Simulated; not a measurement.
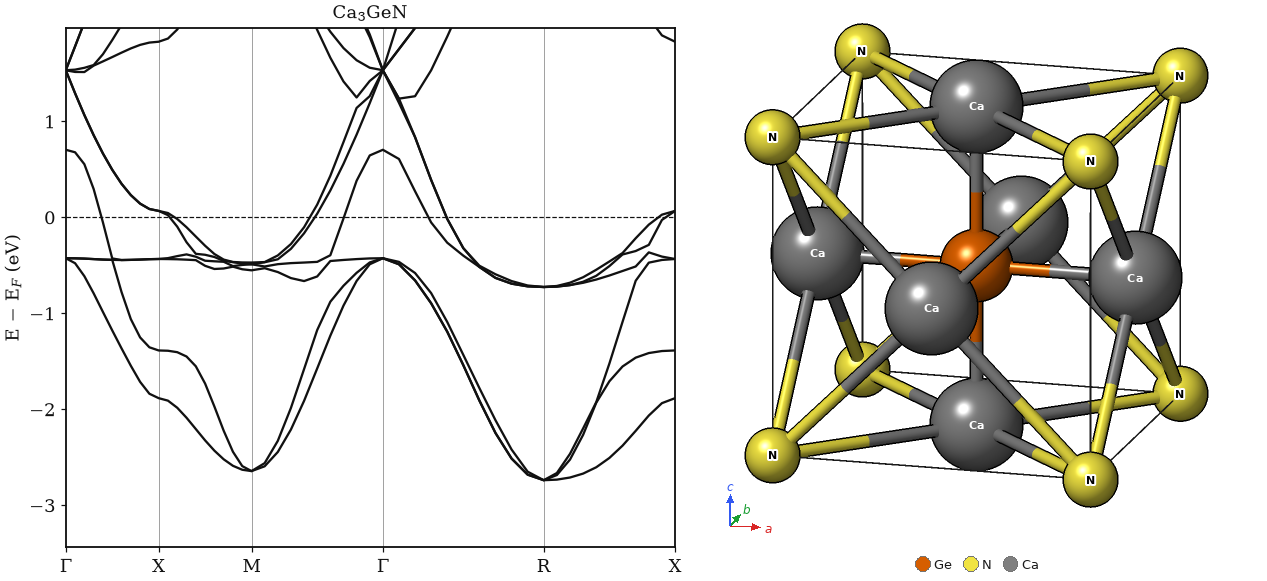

Band structure, beside the structure. Energies are counted from the Fermi level.

System: Ca3GeN, space group Pm-3m (No. 221), 5 atoms in the cell, a structure borrowed from another compound.

```xyz
5
Lattice="4.7510 0.0000 0.0000 0.0000 4.7510 0.0000 0.0000 0.0000 4.7510" Properties=species:S:1:pos:R:3 pbc="T T T"
Ge    2.3755    2.3755    2.3755
N     0.0000    0.0000    0.0000
Ca    0.0000    2.3755    2.3755
Ca    2.3755    0.0000    2.3755
Ca    2.3755    2.3755    0.0000
```

Method: DFT with r2SCAN, PAW plane waves, no spin polarisation, 7×7×7 k mesh.

> Does this material conduct, going by its bands?

A metal: 3 bands cross the Fermi level along this path.

> Which levels at X lie nearest to the Fermi level?

At X the nearest levels lie 0.43 eV below and 0.07 eV above the Fermi level.

> On which lines of the path do bands cross the Fermi level?

Bands cross the Fermi level on every line of the path.

The structure was built from a prototype or by substitution, so it need not be a known phase. The electron count is odd and the run has no spin polarisation, so a magnetic state may lie lower. The cell is at 25 GPa in this functional.

The run behind this (5 atoms in its input) needed 31 s (wall time) on one thread (processor not recorded). The program was a development build.
